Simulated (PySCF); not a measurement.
## Run report: C2 (charge −1), single-point calculation

System: C2, charge −1, multiplicity 2.
Method: wB97X/aug-cc-pVTZ, UKS (PySCF 2.14.0).

The geometry is that of the parent species in another charge or spin state. The geometry comes from this level: GFN2-xTB.

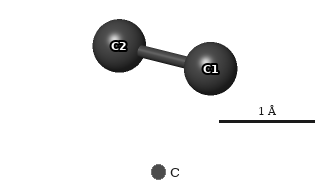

*The structure (ball-and-stick view, seen at a tilt; atoms are numbered from 1 in the order of the input).*

**Summary**

```json
{"quantity": "outcome", "value": "converged"}
{"quantity": "total energy", "value": "−76.014415 hartree"}
{"quantity": "basis functions", "value": "92"}
{"quantity": "⟨S²⟩", "value": "0.756"}
{"quantity": "hardware", "value": "1 thread of Arm Neoverse V2, 24 GiB of memory available, shared host"}
{"quantity": "wall time", "value": "11 s"}
{"quantity": "peak memory", "value": "0.43 GiB"}
```

**Remarks**

Further notes kept with the run: dipole of an ion depends on the origin.

**The input (input.py)**
```python
from pyscf import gto, dft

mol = gto.M(
    atom='''
C      0.000000     0.000000     0.000000
C      0.000000     0.000000     1.160760
''',
    spin=1,
    verbose=3,
    basis='aug-cc-pvtz',
    max_memory=1860,
    charge=-1,
)

mf = dft.UKS(mol, xc='wb97x')
mf.grids.level = 5
mf.conv_tol = 1e-10
mf.kernel()
if not mf.converged:
    mf = mf.newton().run(mf.mo_coeff, mf.mo_occ)

e_tot = mf.e_tot
print('E(%s) = %.9f' % ('WB97X', e_tot))
```

Run as:
```bash
OMP_NUM_THREADS=1 python input.py
```

**Log**
```
WARN: HOMO -0.259701249642491 >= LUMO -0.259701249642488

converged SCF energy = -76.0144151335251  <S^2> = 0.75570874  2S+1 = 2.0057006
E(WB97X) = -76.014415134
```
